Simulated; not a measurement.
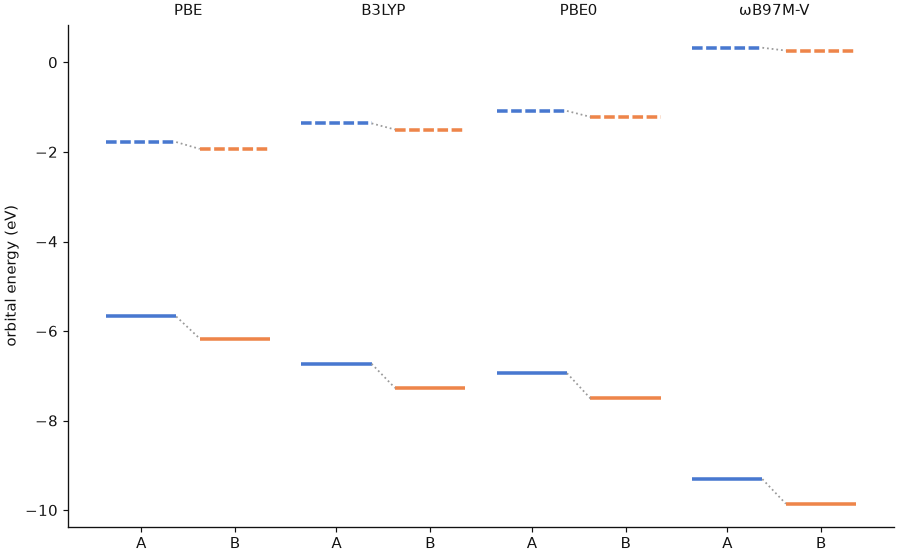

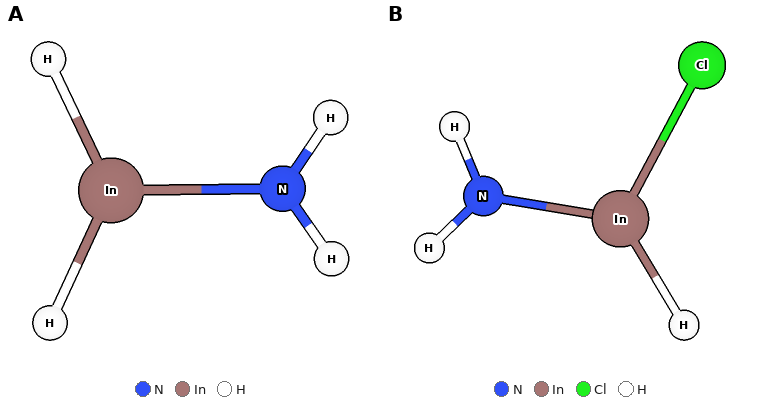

One change: A, InNH₄ (SMILES [NH2][InH2]), becomes B, InNH₃Cl (SMILES [NH2][InH][Cl]). H on In is replaced by Cl. HOMO (solid) and LUMO (dashed) computed in def2-TZVPP at PBE0-D4/def2-TZVP geometries, both minima by their frequencies, gas phase. Empty levels above zero depend strongly on the basis.

What does the change do to HOMO and LUMO?

Answer. PBE: the HOMO falls by 0.49 eV, the LUMO falls by 0.15 eV, and the separation goes from 3.90 to 4.23 eV. B3LYP: the HOMO falls by 0.54 eV, the LUMO falls by 0.14 eV, and the separation goes from 5.37 to 5.77 eV. PBE0: the HOMO falls by 0.56 eV, the LUMO falls by 0.13 eV, and the separation goes from 5.86 to 6.29 eV. ωB97M-V: the HOMO falls by 0.55 eV, the LUMO falls by 0.06 eV, and the separation goes from 9.63 to 10.12 eV.

Do the functionals agree on the effect?

Answer. They agree on the direction for both levels; the HOMO shift lies between −0.56 and −0.49 eV and the LUMO shift between −0.15 and −0.06 eV, while the separations themselves differ by up to 5.9 eV between functionals.

Caveats: core potentials past krypton; spin-orbit coupling is left out, and with In it can shift these values.
